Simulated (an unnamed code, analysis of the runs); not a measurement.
# Transmission past a defect: Cu wire along [100], 4 atoms a period, vacancy of one Cu, part 3 of 4

Aim: how much does this defect scatter, and at which energies?

unnamed code; DFT PBE, plane waves, PAW; relaxation of a wire's period (the session's first sound run).

So far. Step 2 (Relaxation of atoms and period): The cell's length comes to 2.474 Å with spin left out. That is -32 % against the start, more than a small adjustment. 4 contacts a cell pass between under 1.1 and over 1.27 times the sum of covalent radii, so the wire has rearranged from the shape that names it. Step 3 (The wire at its relaxed period): At the computed energy nearest the Fermi level there are 3 channels a spin, and the thermal average gives 3.00 G₀.

### Step 4. Relaxation of the scattering region (continued)

Level of this step: DFT PBE, plane waves, PAW; relaxation of a junction in a wire, ends held (unnamed code).

The steps of the relaxation:

| step | energy less that of the first step (eV) | largest force component (eV/Å) |
| --- | --- | --- |
| 1 | 0.0000 | 0.2350 |
| 2 | -0.0231 | 0.1596 |
| 3 | -0.1057 | 0.1346 |
| 4 | -0.1226 | 0.0098 |
| 5 | -0.1226 | 0.0098 |

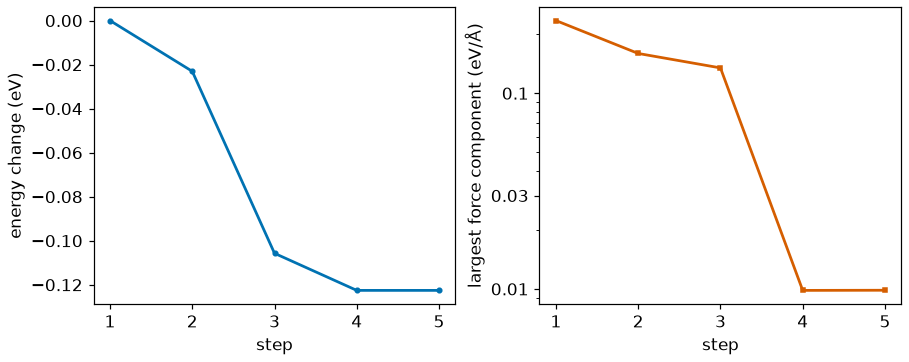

Energy and largest force along the relaxation.

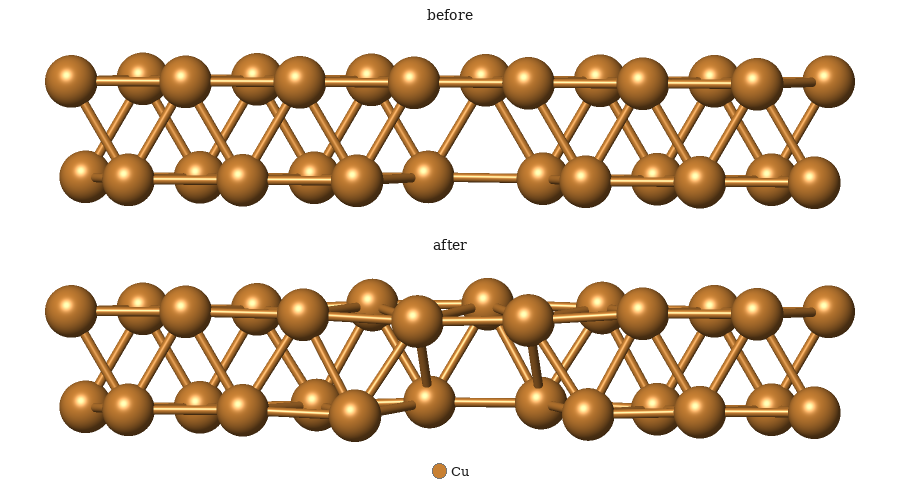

The structure before and after the relaxation, drawn at the same scale.

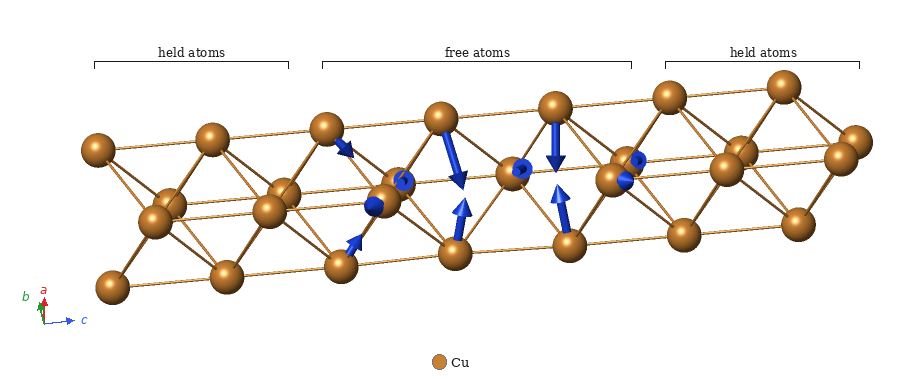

Displacements in the relaxation, exaggerated; the longest in the cell stands for 0.24 Å.

The atoms that moved most (Å):

| atom | dx | dy | dz | length |
| --- | --- | --- | --- | --- |
| Cu14 | -0.190 | -0.143 | 0.051 | 0.243 |
| Cu16 | 0.125 | 0.158 | -0.017 | 0.203 |
| Cu17 | -0.157 | -0.126 | -0.017 | 0.203 |
| Cu15 | 0.127 | -0.129 | 0.024 | 0.183 |
| Cu13 | 0.109 | 0.132 | 0.050 | 0.179 |
| Cu11 | -0.104 | 0.098 | -0.031 | 0.146 |
| Cu12 | 0.099 | -0.101 | 0.007 | 0.142 |
| Cu10 | -0.054 | -0.062 | 0.062 | 0.102 |

This step gave:

| Property | Result |
| --- | --- |
| energy at zero smearing | -178852.5097 eV |

The largest force component on a free atom ends at 0.010 eV/Å, under the limit of 0.06. 

### Step 5. Transmission between the leads

This step: DFT PBE, plane waves, PAW; transmission of a junction in a wire (unnamed code).

The cell is now read as a scatterer between two semi-infinite leads, named by two sites one period apart. The scattering states in its self-consistent potential are matched to the leads' states at each energy. One point across is taken, as for a wire in vacuum.

File input.yaml:

```yaml
crystal:
  lattice:
    - [8.615, 0.0, 0.0]
    - [0.0, 8.615, 0.0]
    - [0.0, 0.0, 17.3188913778]
  atoms:
    - { symbol: Cu, position: [0.377891728, 0.377891728, 0.0] }
    - { symbol: Cu, position: [0.622108272, 0.622108272, 0.0] }
    - { symbol: Cu, position: [0.377891728, 0.622108272, 0.071428571] }
    - { symbol: Cu, position: [0.622108272, 0.377891728, 0.071428571] }
    - { symbol: Cu, position: [0.377891728, 0.377891728, 0.142857143] }
    - { symbol: Cu, position: [0.622108272, 0.622108272, 0.142857143] }
    - { symbol: Cu, position: [0.377891728, 0.622108272, 0.214285714] }
    - { symbol: Cu, position: [0.622108272, 0.377891728, 0.214285714] }
    - { symbol: Cu, position: [0.3849471039, 0.383800008, 0.2891880312] }
    - { symbol: Cu, position: [0.615892457, 0.6149609148, 0.2892840726] }
    - { symbol: Cu, position: [0.3658371158, 0.6335091043, 0.3553719261] }
    - { symbol: Cu, position: [0.6336325743, 0.3661991839, 0.3575741937] }
    - { symbol: Cu, position: [0.3940752177, 0.399016467, 0.4314495382] }
    - { symbol: Cu, position: [0.600107586, 0.6055579721, 0.4315103479] }
    - { symbol: Cu, position: [0.6368264587, 0.3629062622, 0.5013985384] }
    - { symbol: Cu, position: [0.39242459, 0.3962728901, 0.5704391833] }
    - { symbol: Cu, position: [0.6038543587, 0.6074319889, 0.5704356228] }
    - { symbol: Cu, position: [0.3714233501, 0.6286873039, 0.6465546804] }
    - { symbol: Cu, position: [0.628866479, 0.3710745753, 0.6450384855] }
    - { symbol: Cu, position: [0.377891728, 0.377891728, 0.714285714] }
    - { symbol: Cu, position: [0.622108272, 0.622108272, 0.714285714] }
    - { symbol: Cu, position: [0.377891728, 0.622108272, 0.785714286] }
    - { symbol: Cu, position: [0.622108272, 0.377891728, 0.785714286] }
    - { symbol: Cu, position: [0.377891728, 0.377891728, 0.857142857] }
    - { symbol: Cu, position: [0.622108272, 0.622108272, 0.857142857] }
    - { symbol: Cu, position: [0.377891728, 0.622108272, 0.928571429] }
    - { symbol: Cu, position: [0.622108272, 0.377891728, 0.928571429] }
kpoints:
  mp_grid: { grid: [1, 1, 5] }
scf:
  occupations: { method: fermi_dirac, width: 0.05 }
hamiltonian:
  xc: pbe
output:
  transmission:
    e_range: [-1.26, 1.26]
    de: 0.035
    kmesh: [1, 1]
    reduced_basis: true
    leads: [[23, 0]]
  dos: { projected: true, e_range: [-4, 3] }
  write_potential: true
  write_density: true
  volumetric_format: npy
  elf: true
basis:
  ecutwfc: "350 eV"
```

The run is started by

```
$ dft run input.yaml --threads 4 --pin off --max-ram 16384MiB --backend cpu --events-out ev --progress --plain --runs-dir out
```

Numbers of over 12 decimals in the logs are rounded to 6 here.

The program printed:

```text
[...]
Crystal: 27 atoms, lattice volume = 1285.377 Å³
Basis set: ecut = 350 eV, 19165 PW (Γ)
Bands: 308, of which v1, the nominal top of the filled ones, is band 257 counted from 1 (256 counted from 0)
Symmetry: 1 space group operations
[...]
k-points: 3 of 5 (time reversal used)
[...]
SCF iter   1: F=—  HF=-178852.552925 eV  |F-HF|=—  |Δ(HF+E_count)|=         —  Δρ=2.37e-3  dr2=3.11e-1  ethr=1.77e-3  ⟨swp⟩=6.7  Hψ=3596  notcnv=0  defer=48
[...]
SCF iter  10: F=-178852.539785 eV  HF=-178852.539785 eV  |F-HF|=7.10e-9  |Δ(HF+E_count)|=   4.48e-8  Δρ=1.90e-6  dr2=4.85e-8  ethr=1.95e-11  ⟨swp⟩=14.0  Hψ=3548  notcnv=0
SCF 1 converged in 10 iterations: F = -178852.539785 eV  dr2 = 4.85e-8
[...]
transmission: 5 of 32 steps passed
transmission: 7 of 32 steps passed
[...]
transmission: 32 of 32 steps passed
WARN: The output density's exchange-correlation potential varies sharply where the density is thin. Do not read a vacuum level from v_tot or v_xc, or from such a field of the output density. On a cell that repeats whose density bears no net charge and no dipole along the vacuum's axis use v_es (v_loc + v_h of the components); under efield.dipole_correction with no amplitude use v_es + v_field, which holds any externa [...]
SCF converged after 10 iterations
Free energy (F): -178852.539785 eV
[...]
Internal energy: -178852.474506 eV  (E = F + TS)
E sigma→0 (E₀):  -178852.507145 eV
Entropy (-TS):   -0.065279 eV (-2.418 meV/atom)
Fermi energy:    0.948174 eV
[...]
--- Band table (eV) ---
  k-point 0: bands = [... 253 lower, 0.2234, 0.6598, 0.7683, 1.1161, 1.1850, 1.2086, 1.2456, 1.8552, ... 47 higher]
  k-point 1: bands = [... 253 lower, 0.3327, 0.3394, 0.9085, 0.9359, 1.2053, 1.4980, 1.5034, 1.8883, ... 47 higher]
  k-point 2: bands = [... 253 lower, 0.4360, 0.5085, 0.7002, 0.7116, 1.6840, 1.8408, 1.8627, 1.9627, ... 47 higher]
--- Transmission ---
  basis      : 545 plane waves across, 32 finite elements along
  points     : 1, standing for a mesh of 1 x 1
[...]
crystal 0  : Cu4, at the sites [23, 0], period 2.4741 Å, over 9.90 Å; its Hamiltonian steps by up to 75.3 meV: too much for a lead, lay more layers or, if its atoms are ordered, name the step of that order
[...]
filled         : 15.2 meV under the level at which it is neutral
    channels       : 3.000000e0 a spin
[...]
junction   : crystal 0 to crystal 0, 1.86 to 16.70 Å
    transmission   : 2.815130e0 a spin
    conductance    : 2.9388e14 S/m² at 300 K (2.9389e14 on every other energy)
    error estimate : 0.0 % from the energy spacing and 0.0 % from band edges of the leads and from resonances (wavevectors taken as independent; lower de), 2.1 % from the steps of its leads' Hamiltonians or their offsets (lay more layers), 0.2 % from the distance to neutral
    resistance     : 2.0982e-4 Ω µm² beyond half of each lead's own
```

Wall time 12 min (4 threads of Arm Neoverse N1, shared host); peak memory 3.7 GiB.

Numbers from this step:

- energy at zero smearing: -178852.5071 eV
- transmission at the energy nearest the Fermi level, one spin: 2.815
- step of the lead's Hamiltonian: 75.3 meV
- conductance of the junction: 2.815 G₀

Table of transmission, one spin by energy, zero at the Fermi level:

| energy (eV) | transmission, one spin |
| --- | --- |
| -1.225 | 4.16 |
| -1.190 | 3.49 |
| -1.015 | 2.08 |
| -0.805 | 2.43 |
| -0.595 | 2.58 |
| -0.385 | 2.66 |
| -0.210 | 2.73 |
| 0.000 | 2.82 |
| 0.210 | 2.90 |
| 0.385 | 2.95 |
| 0.595 | 2.98 |
| 0.805 | 3.01 |
| 1.015 | 3.60 |
| 1.190 | 3.94 |

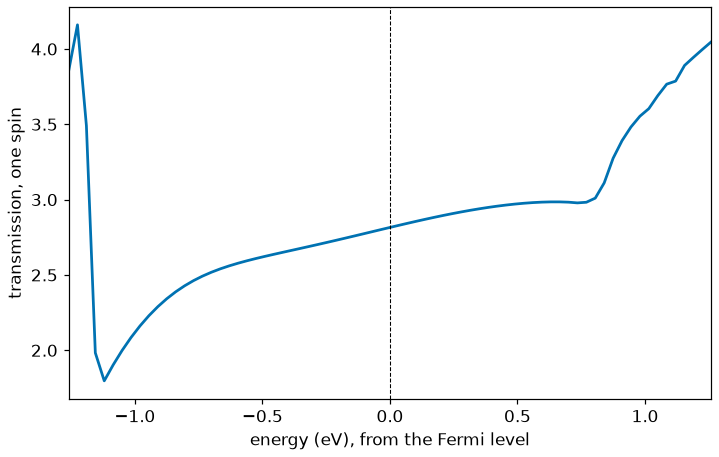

Transmission, one spin against energy.

Table of open channels of the lead, one spin by energy, zero at the Fermi level:

| energy (eV) | open channels of the lead, one spin |
| --- | --- |
| -1.190 | 5 |
| -1.085 | 3 |
| -1.015 | 3 |
| -0.910 | 3 |
| -0.805 | 3 |
| -0.700 | 3 |
| -0.595 | 3 |
| -0.490 | 3 |
| -0.385 | 3 |
| -0.315 | 3 |
| -0.210 | 3 |
| -0.105 | 3 |
| 0.000 | 3 |
| 0.105 | 3 |
| 0.210 | 3 |
| 0.315 | 3 |
| 0.385 | 3 |
| 0.490 | 3 |
| 0.595 | 3 |
| 0.700 | 3 |
| 0.805 | 4 |
| 0.910 | 5 |
| 1.015 | 5 |
| 1.085 | 6 |
| 1.190 | 6 |

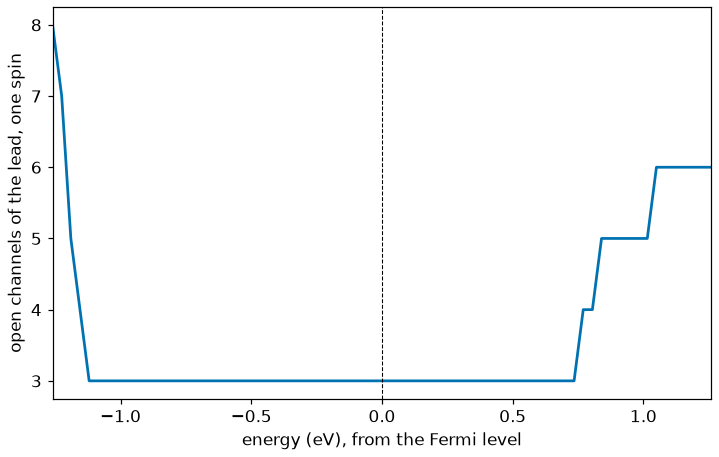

Open channels of the lead, one spin, plotted against energy.

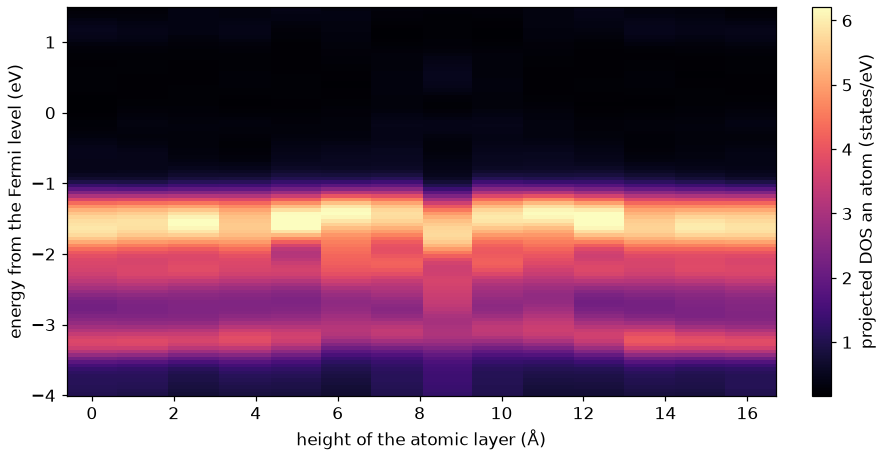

Projected DOS an atom over height of the atomic layer and energy from the Fermi level. Layers: Cu2 Cu2 Cu2 Cu2 Cu2 Cu2 Cu2 Cu Cu2 Cu2 Cu2 Cu2 Cu2 Cu2 (hydrogen named only where alone); broadened by a Gaussian of 0.15 eV, since few k-points sample the long cell.

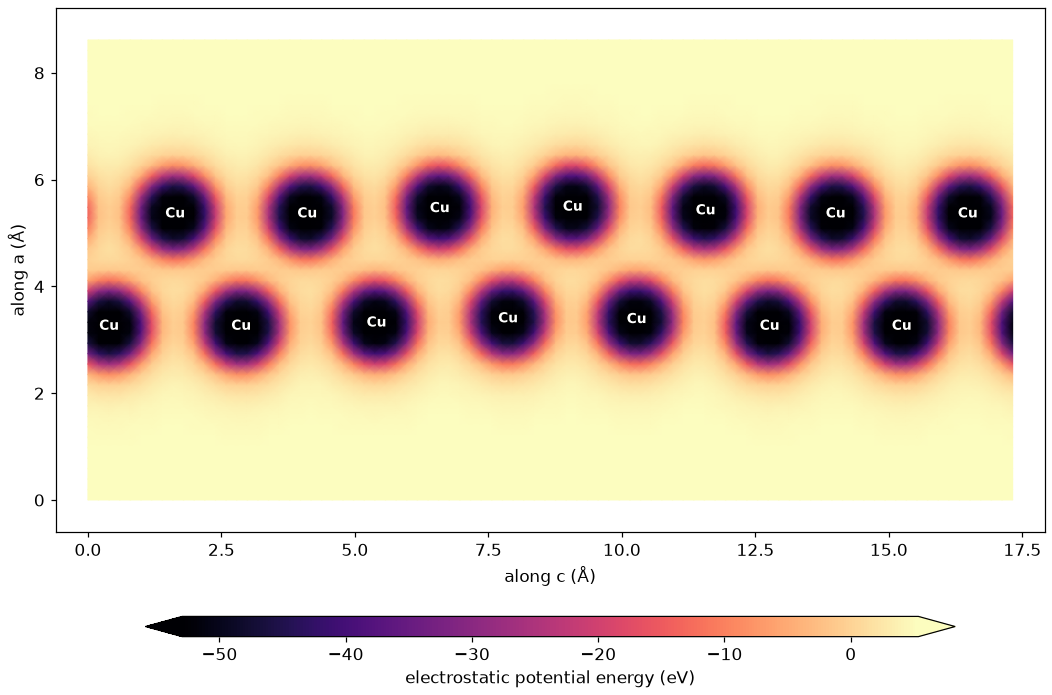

Electrostatic potential energy in the ca plane at fractional y = 0.378, with atoms of Cu within 0.2 Å of it. With pseudopotentials it is smooth inside the atoms' cores, unlike the true potential.

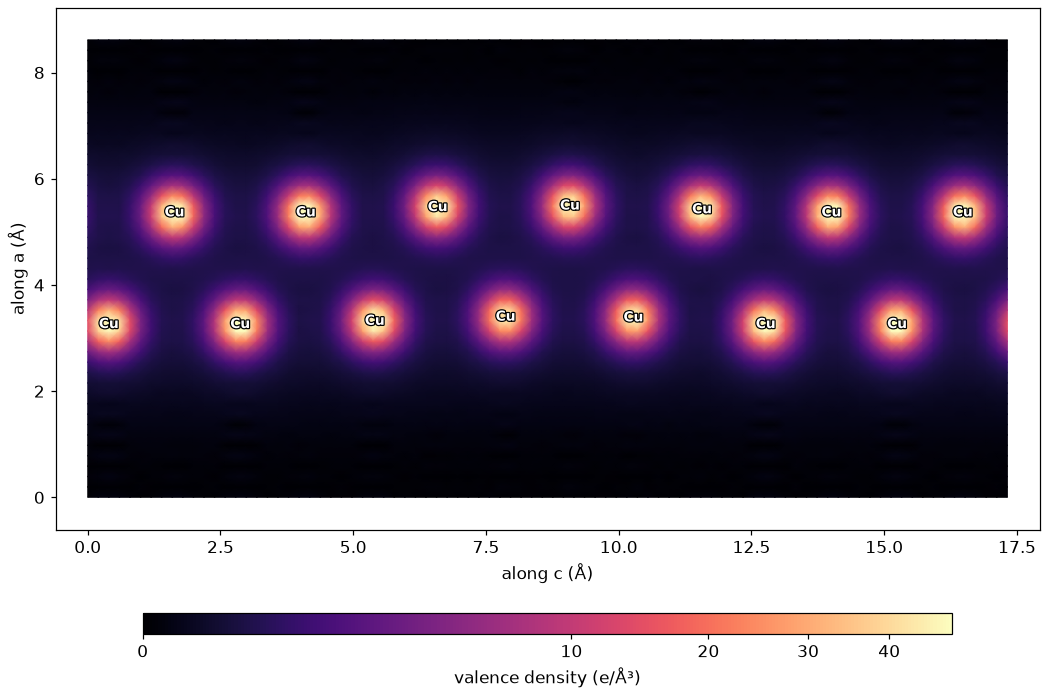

Valence density in the ca plane at fractional y = 0.378, with atoms of Cu within 0.2 Å of it. It is the smooth field of the valence electrons, not physical close to the nuclei. The colour scale is stretched toward low values.

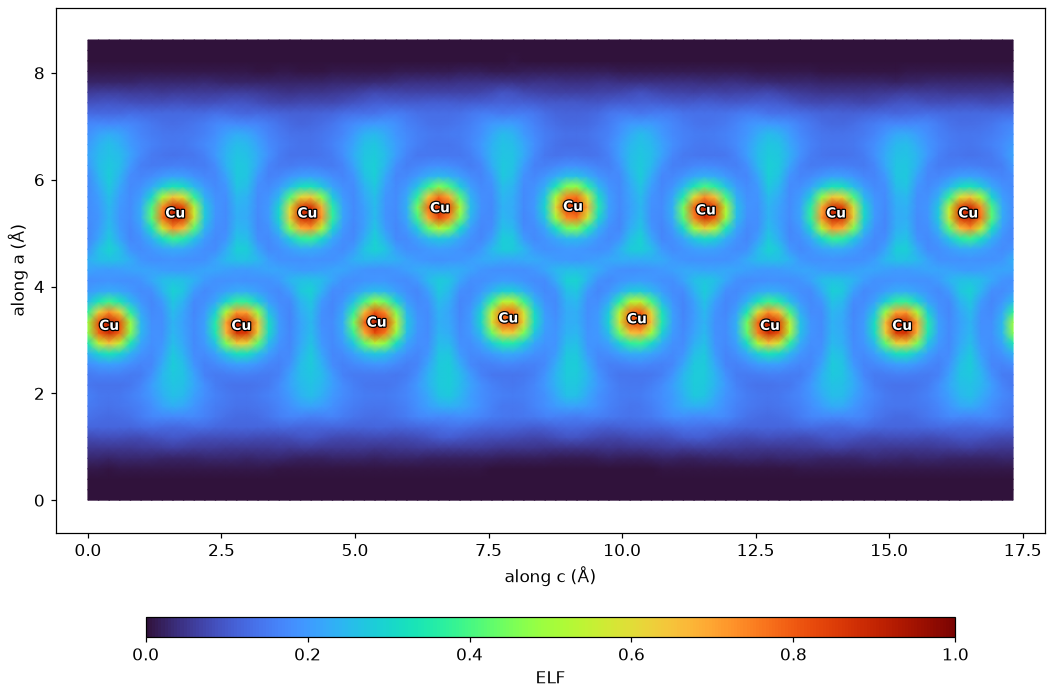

ELF in the ca plane at fractional y = 0.378, with atoms of Cu within 0.2 Å of it. It is the smooth field of the valence electrons, not physical close to the nuclei.

By hand: the program gives 2.9388 × 10^14 S/m² over the cell's cross-section of 74.22 Å² = 7.422 × 10^-19 m², so one cell conducts 2.181 × 10^-4 S. Divided by G0 = 2e²/h = 7.748 × 10^-5 S this is 2.82 G0, a resistance of 4.58 kΩ.

The conductance is 2.82 G₀, with 3 channels a spin open in the lead. The lead's Hamiltonian steps by 75.3 meV, which the program calls too much for a lead.

### Step 6. Conductance and thermopower from T(E)

This step: Landauer integrals over the computed T(E), interpolated linearly between its energies (analysis of the runs above).

Conductance and thermopower are moments of T(E) over the thermal window; sliding the window along E stands for a gate that leaves T(E) rigid.

Numbers from this step:

```yaml
conductance_at_300_k_interpolated_from_t_e: 2.815 G₀
thermopower_at_300_k: -1.043 μV/K
lorenz_number_over_l0: 0.9992
```

(Continued in part 4 of 4.)

[Logs are printed without paths, hosts, clocks, repeated set-up lines and the standing remarks that a program may print on its own settings, such as how far it seeks lower states.]

[Hosts, paths, dates, database ids (printed as entryN), source tags and the programs' standing remarks are cut or masked in the printed files.]
